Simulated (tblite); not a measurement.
## Si4H9SCl: frequency calculation

The run: frequency calculation of Si4H9SCl. Method and program: GFN2-xTB harmonic vibrations, gas phase (tblite 0.8.0).

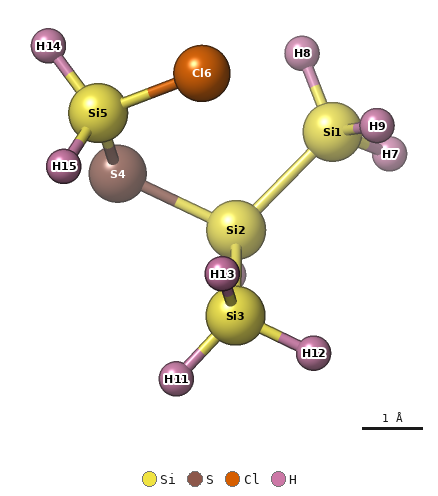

Fig. 1: The input geometry (ball-and-stick view, seen at a tilt; atoms are numbered from 1 in the order of the input). Bond lengths as drawn: Cl–Si 2.03 Å, H–Si 1.45 to 1.47 Å, Si–Si 2.33 Å and S–Si 2.12 to 2.22 Å.

Input
```
{"job": {"kind": "ir", "xc": "GFN2-xTB", "basis": "xTB"}, "charge": 0, "multiplicity": 1}
Si     1.428513     1.933891    -0.210551
Si     0.747595    -0.090197    -1.150975
Si     0.912608    -2.079594     0.048795
S     -1.346514     0.124360    -1.859526
Si    -2.580707     0.134025    -0.141398
Cl    -1.607353     0.951215     1.443744
H      2.693309     2.364034    -0.814942
H      0.473978     3.032103    -0.366697
H      1.681578     1.750148     1.220870
H      1.318969    -0.257218    -2.494584
H      0.566252    -3.289152    -0.702022
H      2.299436    -2.221382     0.498770
H      0.060277    -2.074076     1.242258
H     -3.726538     0.958682    -0.472026
H     -2.925817    -1.228850     0.230717
```

The first line tells a small driver script what to run in tblite; the rest is the geometry in Å.

Run as:
```bash
OMP_NUM_THREADS=1 python <driver script> task.json out
```

What the program printed
```
mode    cm-1     km/mol
  1      18.6      1.79
  2      37.4      0.17
  3      49.8      1.47
  4      69.3      1.16
  5      81.9      1.28
  6      85.2      0.38
  7     109.1      5.22
  8     127.7      9.12
  9     192.2      5.82
 10     333.3     41.22
 11     401.9     14.45
 12     410.2      7.55
 13     420.5     24.08
 14     454.7     49.84
 15     461.5     19.80
 16     472.4     40.40
 17     484.6     50.38
 18     494.0     13.89
 19     530.3     80.40
 20     568.4    243.45
 21     570.8    144.47
 22     656.1     80.06
 23     706.8    312.84
 24     751.4    720.12
 25     766.0    346.13
 26     783.2    139.51
 27     792.7    150.90
 28     799.6    124.96
 29     808.9    170.70
 30     817.3    193.73
 31    2177.5    109.94
 32    2225.4     63.28
 33    2229.9    322.57
 34    2238.6    390.42
 35    2239.8     87.25
 36    2244.2    363.20
 37    2255.8    301.82
 38    2313.4    196.91
 39    2362.9    148.15
```

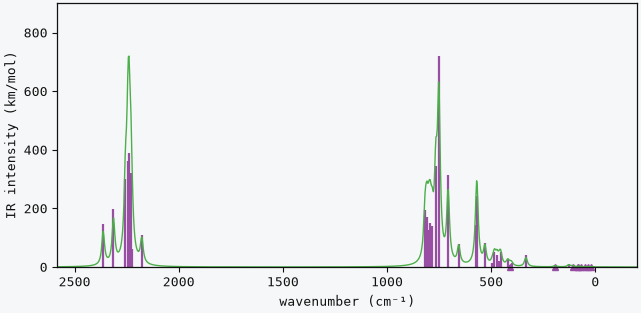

Fig. 2: Harmonic infrared spectrum, unscaled: sticks (degenerate modes added up, dark ones marked on the axis) with a Lorentzian envelope of 16 cm⁻¹ full width, scaled to the tallest stick. 39 modes from 19 to 2363 cm⁻¹, none imaginary. The strongest line is at 751 cm⁻¹ (720 km/mol).

Key numbers

- outcome: converged
- total energy: −527.4920 eV
- zero-point energy: 47.9530 kcal/mol
- hardware: 1 CPU thread, shared host
- wall time: 1.7 s
- peak memory: 0.18 GiB

Hardware: one thread of Arm Neoverse N1. The machine was shared with other jobs.
